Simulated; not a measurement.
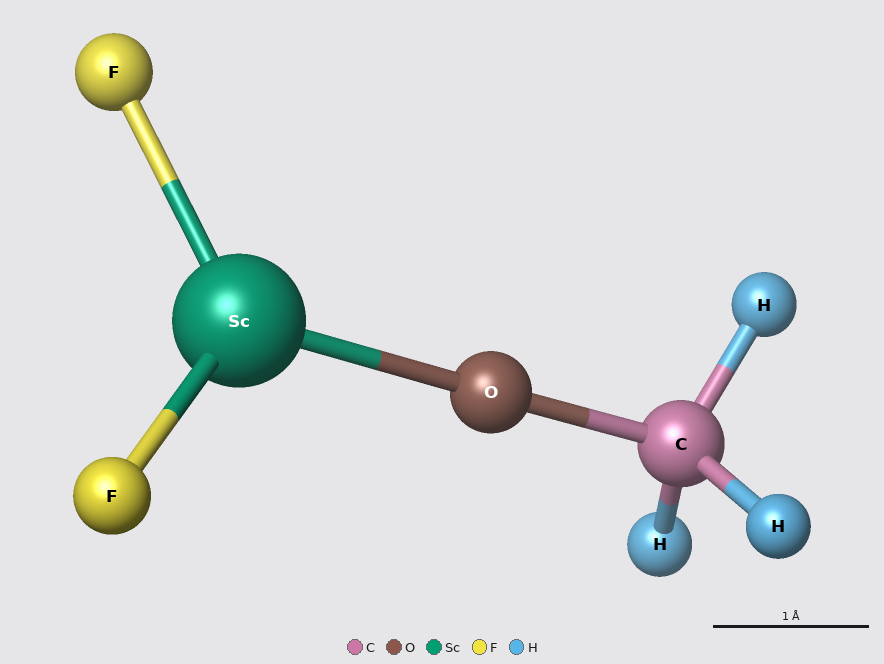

Starting geometry of the run.

Input:

```yaml
crystal:
  periodic: [false, false, false]
  atoms:
    - {symbol: C, position_ang: [-0.838143, -0.563263, 1.073114]}
    - {symbol: O, position_ang: [-0.043968, -0.042305, 0.059931]}
    - {symbol: Sc, position_ang: [1.005220, 0.671059, -1.282796]}
    - {symbol: F, position_ang: [1.161649, -0.206192, -2.905787]}
    - {symbol: F, position_ang: [1.890799, 2.275091, -1.017191]}
    - {symbol: H, position_ang: [-1.171408, 0.227127, 1.755086]}
    - {symbol: H, position_ang: [-1.723858, -1.058542, 0.659477]}
    - {symbol: H, position_ang: [-0.280280, -1.302974, 1.658176]}
basis:
  gaussian: {orbitals: def2-SVP}
hamiltonian: {xc: {name: BLYP}}
md: {timestep: 1 fs, n_steps: 30, ensemble: nve, temperature: 700, initial_velocities: maxwell_boltzmann, seed: 44}
```

Command:

```sh
dft run in.yaml --threads 4 --pin off --events-out ev --progress --plain --max-ram 10444MiB
```

Output (its end):

```
mean field -29262.47825436 eV, -1075.3762410276 hartree, gradient 2.4e-5 eV, S^2 0.000000; 1 other end points of the search recorded, 0 dependent functions left out
the calculation of the forces begins
reference -29262.47868886 eV, -1075.3762569952 hartree; 28, 28 occupied and 74, 74 virtual orbitals, 1153 factors
md step    30: t =    30.00 fs  T =   453.7 K  F+E_penalty+E_count = -29262.47825436 eV  E_kin = 0.351834 eV  conserved = -29262.12641987 eV  (30 SCF iters)
Total energy: -29262.47868886 eV, -1075.3762569952 hartree
Atom 0 at    -0.882543    -0.473642     1.089765 Å, force    -0.500998    -0.897157     0.048902 eV/Å
Atom 1 at     0.110255    -0.116370     0.163393 Å, force     0.004540     0.381352    -0.788460 eV/Å
Atom 2 at     0.971978     0.688779    -1.349990 Å, force    -0.414269    -0.675772     1.163791 eV/Å
Atom 3 at     1.203931    -0.229724    -2.934969 Å, force     0.026353     0.037487    -0.139024 eV/Å
Atom 4 at     1.843472     2.245506    -0.924468 Å, force     0.177506     0.272448    -0.172571 eV/Å
Atom 5 at    -1.027884     0.367858     1.858118 Å, force    -0.112914    -0.868018    -0.541818 eV/Å
Atom 6 at    -1.889789    -0.717804     0.532648 Å, force     1.140948     0.475906     0.907841 eV/Å
Atom 7 at    -0.598995    -1.465941     1.640596 Å, force    -0.321166     1.273754    -0.478661 eV/Å
Dipole moment:    -0.362203    -0.014773     0.106033 e Å
```

Self-consistency was reached.

A run of the calculation behind this (8 atoms in its input) took 32 s of wall time on 4 threads of Arm Neoverse V1. The host was shared, so the time is rough. The program was a development build.
